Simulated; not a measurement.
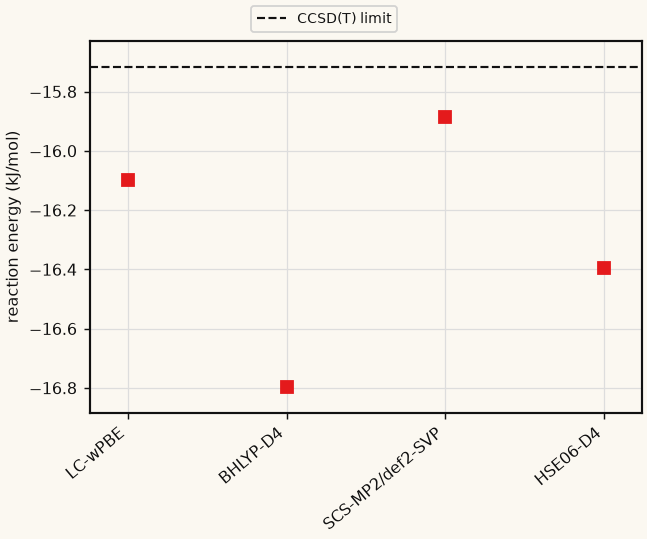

Electronic reaction energy of BSiNH₄F₂ (FB(F)N[SiH3]) + CH₅AlClN (C[NH][AlH][Cl]) → AlSiNH₅Cl ([SiH3][NH][AlH][Cl]) + CH₄BF₂N (CNB(F)F) (SMILES in brackets) at several levels (functionals in def2-TZVPP unless a basis is named), isolated molecules at PBE0-D4 triple-zeta geometries, minima by their frequencies, no zero-point or thermal terms. The line is frozen-core CCSD(T) at the basis limit (MP2 extrapolated from triple and quadruple zeta, plus CCSD(T) less MP2 in a smaller set). No dispersion term is added to LC-wPBE. The distance of SCS-MP2/def2-SVP to the limit includes basis error.

Which level comes closest to the line (CCSD(T) limit), and which misses most?

Closest SCS-MP2/def2-SVP (−15.9 kJ/mol), against −15.7 kJ/mol; farthest BHLYP-D4 (−16.8 kJ/mol).

What range do the values span, the line included?

From −16.8 kJ/mol (BHLYP-D4) to −15.7 kJ/mol (CCSD(T) limit).

Caveats: one conformer of each flexible molecule.
